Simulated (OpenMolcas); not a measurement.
# Excited-state calculation of MoCl₂O₂ (part 1 of 4)

The run: excited-state calculation of MoCl₂O₂, SMILES O=[Mo](=O)(Cl)Cl. Method and program: MC-PDFT (ftrevPBE)/ANO-RCC-VDZ, DKH2 (OpenMolcas 26.06).

The geometry comes from this level: PBE0-D4/def2-TZVP.

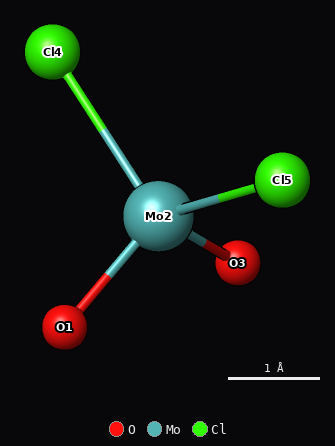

The input geometry (ball-and-stick view, seen at a tilt; atoms are numbered from 1 in the order of the input). Sticks mark near contacts. Bond lengths as drawn: Cl–Mo 2.24 Å and Mo–O 1.66 Å.

**Input file**
```
>>> EXPORT MOLCAS_PRINT=2
&GATEWAY
COORD = coord.xyz
BASIS = ANO-RCC-VDZ
GROUP = NoSym
RICD
&SEWARD
&RASSCF
FILEORB = $CurrDir/step2.RasOrb
SPIN = 1
NACTEL = 2 0 0
INACTIVE = 45
RAS2 = 5
CIROOT = 5 5 1
ORBLISTING = Nothing
CMSI
&MCPDFT
KSDFT = FT:revPBE
MSPDFT
```

**File coord.xyz**
```
5

O      0.160790    -0.193810     1.710330
Mo     0.067390    -0.061640     0.055230
O      1.227030    -1.074450    -0.573270
Cl    -1.960190    -0.720580    -0.637400
Cl     0.504990     2.050480    -0.554890
```

Hardware: 1 thread of Intel Xeon (Granite Rapids), 64 GiB of memory available, shared host.

Launch command:
```bash
export MOLCAS_MEM=1860
pymolcas step8.input > step8.log
```

**What the program printed**
```
--- Start Module: gateway ---

                                              &GATEWAY

                       available to each process: 1.9 GB of memory, 1 thread

++    Symmetry information:
      ---------------------

                    Character Table for C1

                             E
                    a        1  x, y, xy, Rz, z, xz, Ry, yz, Rx, I
--

++    Basis set information:
      ----------------------

      Basis set label: O.ANO-RCC...3S2P.

      Electronic valence basis set:
      ------------------
      Associated Effective Charge   8.000000 au
      Associated Actual Charge      8.000000 au
      Nuclear Model: Point charge

      Shell  nPrim  nBasis  Cartesian Spherical Contaminant
         s      14       3        X
         p       9       2        X

      Basis set label: MO.ANO-RCC...6S5P3D.

      Electronic valence basis set:
      ------------------
      Associated Effective Charge  42.000000 au
      Associated Actual Charge     42.000000 au
      Nuclear Model: Point charge

      Shell  nPrim  nBasis  Cartesian Spherical Contaminant
         s      21       6        X
         p      18       5        X
         d      13       3                 X

      Basis set label: O.ANO-RCC...3S2P.

      Electronic valence basis set:
      ------------------
      Associated Effective Charge   8.000000 au
      Associated Actual Charge      8.000000 au
      Nuclear Model: Point charge

      Shell  nPrim  nBasis  Cartesian Spherical Contaminant
         s      14       3        X
         p       9       2        X

      Basis set label: CL.ANO-RCC...4S3P.

      Electronic valence basis set:
      ------------------
      Associated Effective Charge  17.000000 au
      Associated Actual Charge     17.000000 au
      Nuclear Model: Point charge

      Shell  nPrim  nBasis  Cartesian Spherical Contaminant
         s      17       4        X
         p      12       3        X
--

++    Molecular structure info:
      -------------------------

                    ************************************************
                    **** Cartesian Coordinates / bohr, angstrom ****
                    ************************************************

     Center  Label                x              y              z                     x              y              z
        1      O1               0.303849      -0.366248       3.232055              0.160790      -0.193810       1.710330
        2      MO2              0.127349      -0.116483       0.104370              0.067390      -0.061640       0.055230
        3      O3               2.318751      -2.030416      -1.083323              1.227030      -1.074450      -0.573270
        4      CL4             -3.704222      -1.361699      -1.204511             -1.960190      -0.720580      -0.637400
        5      CL5              0.954293       3.874846      -1.048590              0.504990       2.050480      -0.554890

                    ***************************************
                    *    InterNuclear Distances / bohr    *
                    ***************************************

               1 O1            2 MO2           3 O3            4 CL4           5 CL5
    1 O1       0.000000
    2 MO2      3.142603        0.000000
    3 O3       5.044975        3.142610        0.000000
    4 CL4      6.061244        4.236115        6.061194        0.000000
    5 CL5      6.060848        4.236019        6.060946        7.010526        0.000000

                    *******************************************
                    *    InterNuclear Distances / angstrom    *
                    *******************************************

               1 O1            2 MO2           3 O3            4 CL4           5 CL5
    1 O1       0.000000
    2 MO2      1.662994        0.000000
    3 O3       2.669686        1.662998        0.000000
    4 CL4      3.207472        2.241655        3.207446        0.000000
    5 CL5      3.207263        2.241605        3.207315        3.709810        0.000000
--

            Nuclear Potential Energy            694.60332581 au

--- Stop Module: gateway /rc=_RC_ALL_IS_WELL_ ---
--- Module gateway spent 3 seconds ---

--- Start Module: seward ---

                                              &SEWARD

                       available to each process: 1.9 GB of memory, 1 thread

               SEWARD will generate:
                  Multipole Moment integrals up to order  2
                  Kinetic Energy integrals
                  Nuclear Attraction integrals (point charge)
                  One-Electron Hamiltonian integrals
                  Velocity integrals
                  Relativistic Douglas-Kroll-Hess integrals:
                    - Parametrization         : EXP
                    - DKH order of Hamiltonian: 2
                    - DKH order of Properties : 0
                         - multipole moment operators
                         - electric potential operators
                         - contact operators
                  Orbital angular momentum around ( -0.2089   0.1909  -0.1711 )
                  Velocity quadrupole around ( -0.2089   0.1909  -0.1711 )
                  Atomic mean-field integrals
                  RI decomposed two-electron repulsion integrals stored Cholesky style
                   - acCD auxiliary basis
                   - CD Threshold:   1.00E-04

                   Integrals are discarded if absolute value <: 1.00E-14
                   Integral cutoff threshold is set to       <: 1.00E-16

            Nuclear Potential Energy            694.60332581 au

      Basis set specifications :
      Symmetry species         a
      Basis functions           80

--- Stop Module: seward /rc=_RC_ALL_IS_WELL_ ---
--- Module seward spent 1 second ---

--- Start Module: rasscf ---

                                              &RASSCF

                       available to each process: 1.9 GB of memory, 1 thread

      Header of the ONEINT file:
      --------------------------

      OrdInt status: non-squared

      Cartesian coordinates in angstrom:
      -----------------------------------------------------
      No.  Label        X            Y            Z
      -----------------------------------------------------
       1   O1         0.16079000  -0.19381000   1.71033000
       2   MO2        0.06739000  -0.06164000   0.05523000
       3   O3         1.22703000  -1.07445000  -0.57327000
       4   CL4       -1.96019000  -0.72058000  -0.63740000
       5   CL5        0.50499000   2.05048000  -0.55489000
      -----------------------------------------------------
      Nuclear repulsion energy =  694.60332581

++    Wave function specifications:
      -----------------------------

      Number of closed shell electrons          90
      Number of electrons in active shells       2
      Max number of holes in RAS1 space          0
      Max nr of electrons in RAS3 space          0
      Number of inactive orbitals               45
      Number of active orbitals                  5
      Number of secondary orbitals              30
      Spin quantum number                      0.0
      State symmetry                             1
--

++    Orbital specifications:
      -----------------------

      Symmetry species                           1
                                                 a
      Frozen orbitals                            0
      Inactive orbitals                         45
      Active orbitals                            5
      RAS1 orbitals                              0
      RAS2 orbitals                              5
      RAS3 orbitals                              0
      Secondary orbitals                        30
      Deleted orbitals                           0
      Number of basis functions                 80
--

++    CI expansion specifications:
      ----------------------------

      Number of CSFs                            15
      Number of spin combinations               15
      Number of determinants                    25
      Number of root(s) required                 5
      Root chosen for geometry opt.              5
      CI roots used                              1     2     3     4     5
      weights                                0.200 0.200 0.200 0.200 0.200
      highest root included in the CI            5
      max. size of the explicit Hamiltonian     15
--

++    Optimization specifications:
      ----------------------------

      RASSCF algorithm: LK RI/DF
      Maximum number of macro iterations       200
      Maximum number of SX iterations          100
      Threshold for RASSCF energy            1.000E-08
      Threshold for max MO rotation          1.000E-01
      Threshold for max BLB element          1.000E-04
      Level shift parameter                  5.000E-01
      Make Quasi-Newton update
--

      The MO-coefficients are taken from the file:
      step2.RasOrb
      Title: RASSCF average (pseudo-natural) orbitals

      Total molecular charge    0.00

      ************************************************************************************************************************
      *                                            Wave function control section                                             *
      ************************************************************************************************************************

                                         RASSCF iterations: Energy and convergence statistics
                                         ----------------------------------------------------

          iter iter root      energy       change     param      element    value   shift minimum  type update hh:mm:ss
 Nr of preliminary CI iterations:   1
      Total energies have been shifted. Add                -5000.00 au
        1   1    3    0  -117.16831485    0.00E+00   2.00E-05   37  46 1 -1.04E-05   0.38   0.00    SX    NO    0:00:00
        2   1    3    0  -117.16831485   -1.46E-09  -2.01E-05   38  52 1  1.08E-05   0.38   0.00    SX    NO    0:00:00
        3   1    3    0  -117.16831485   -9.76E-10   1.98E-05   37  46 1 -1.04E-05   0.38   0.00    SX    NO    0:00:00
        4   1    3    0  -117.16831485   -8.23E-10  -1.98E-05   37  46 1 -1.04E-05   0.38   0.00    SX    NO    0:00:00
      Convergence after  4 iterations
        5   1    3    0  -117.16831485   -7.87E-10  -1.98E-05   37  46 1 -1.03E-05   0.38   0.00    SX    NO    0:00:00

    CMS INTERMEDIATE-STATE OPTIMIZATION
     START MATRIX          XMS INTERMEDIATE STATES
     OPT ALGO                               NEWTON
     Q_a-a THRESHOLD                      1.00E-08
     GRAD  THRESHOLD                      1.00E-10
     MAX CYCLES                                100
     MIN CYCLES                                  5
 =======================================================================
      Cycle       Q_a-a        Difference  # Pos.     Largest    Step
                                           Hessian    Gradient   Scaled
 -----------------------------------------------------------------------
         0      3.78964395     0.00E+000      0     0.0000E+000   1.0
         1      3.80065138     1.10E-002      3     1.2190E-001   1.0
         2      3.80315446     2.50E-003      3     1.1418E-002   1.0
         3      3.80721031     4.06E-003      2     3.8027E-003   1.0
         4      3.81261390     5.40E-003      2     1.3548E-002   1.0
         5      3.81635802     3.74E-003      1     9.0724E-003   1.0
         6      3.81666518     3.07E-004      0     4.5477E-003   1.0
         7      3.81666595     7.71E-007      0     2.2772E-004   1.0
         8      3.81666595     7.75E-012      0     6.8636E-007   1.0
         9      3.81666595    -3.11E-015      0     6.1345E-012   1.0
    CONVERGENCE REACHED
 =======================================================================

 =======================================================================

           Do_Rotate.txt is found in scratch directory.
           Following properties are for CMS intermediate states.

 =======================================================================

      ************************************************************************************************************************
                                                      Wave function printout:
                       occupation of active orbitals, and spin coupling of open shells (u,d: Spin up or down)
      ************************************************************************************************************************

      Note: transformation to natural orbitals
      has been made, which may change the order of the CSFs.

      printout of CI-coefficients larger than  0.05 for root  1
      energy=   -5117.239801
      conf/sym  11111     Coeff  Weight
             1  20000   0.99666 0.99333
             4  u0d00  -0.07913 0.00626

      printout of CI-coefficients larger than  0.05 for root  2
      energy=   -5117.154433
      conf/sym  11111     Coeff  Weight
             1  20000   0.05712 0.00326
             2  ud000  -0.43888 0.19261
             4  u0d00   0.62917 0.39586
             5  u00d0   0.59466 0.35362
             6  u000d   0.23344 0.05449

      printout of CI-coefficients larger than  0.05 for root  3
      energy=   -5117.154420
      conf/sym  11111     Coeff  Weight
             1  20000  -0.05752 0.00331
             2  ud000  -0.13285 0.01765
             4  u0d00  -0.74657 0.55736
             5  u00d0   0.60475 0.36572
             6  u000d   0.23623 0.05581

      printout of CI-coefficients larger than  0.05 for root  4
      energy=   -5117.166757
      conf/sym  11111     Coeff  Weight
             2  ud000  -0.87646 0.76818
             4  u0d00  -0.19795 0.03919
             5  u00d0  -0.31939 0.10201
             6  u000d  -0.30090 0.09054

      printout of CI-coefficients larger than  0.05 for root  5
      energy=   -5117.126162
      conf/sym  11111     Coeff  Weight
             2  ud000  -0.14529 0.02111
             5  u00d0  -0.42261 0.17860
             6  u000d   0.89395 0.79915

      Natural orbitals and occupation numbers for root  1
      sym 1:   1.999729   0.000073   0.000173   0.000026   0.000000

      Natural orbitals and occupation numbers for root  2
      sym 1:   1.070149   0.000004   0.929828   0.000018   0.000000

      Natural orbitals and occupation numbers for root  3
      sym 1:   1.070603   0.000004   0.929375   0.000018   0.000000

      Natural orbitals and occupation numbers for root  4
      sym 1:   1.000591   0.999392   0.000009   0.000000   0.000009

      Natural orbitals and occupation numbers for root  5
      sym 1:   1.000243   0.000002   0.000002   0.000000   0.999754

      ************************************************************************************************************************
      *                                                    Final results                                                     *
      ************************************************************************************************************************

++    Final optimization conditions:
      ------------------------------

      Average CI energy                           -5117.16831485
      RASSCF energy for state  5                  -5117.12616199
      Super-CI energy                                -0.00000000
      RASSCF energy change                           -0.00000000
      Max change in MO coefficients              -2.293E-05
      Max non-diagonal density matrix element    -1.983E-05
      Maximum BLB matrix element                 -1.028E-05
      (orbital pair  37,  46 in symmetry   1)
      Norm of electronic gradient            1.538E-01
--

      Final state energy(ies):
      ------------------------

::    RASSCF root number  1 Total energy:  -5117.23980136
::    RASSCF root number  2 Total energy:  -5117.15443308
::    RASSCF root number  3 Total energy:  -5117.15442040
::    RASSCF root number  4 Total energy:  -5117.16675742
::    RASSCF root number  5 Total energy:  -5117.12616199
      Von Neumann Entropy (Root   1) =  0.00211

      Mulliken population analysis for root number:  1
      -----------------------------------------------
```

Time and hardware: the OpenMolcas run behind this (5 atoms in its input) needed 11 s of wall time on one thread of Intel Xeon 6975P-C (Granite Rapids). The machine was shared, so the time is rough.
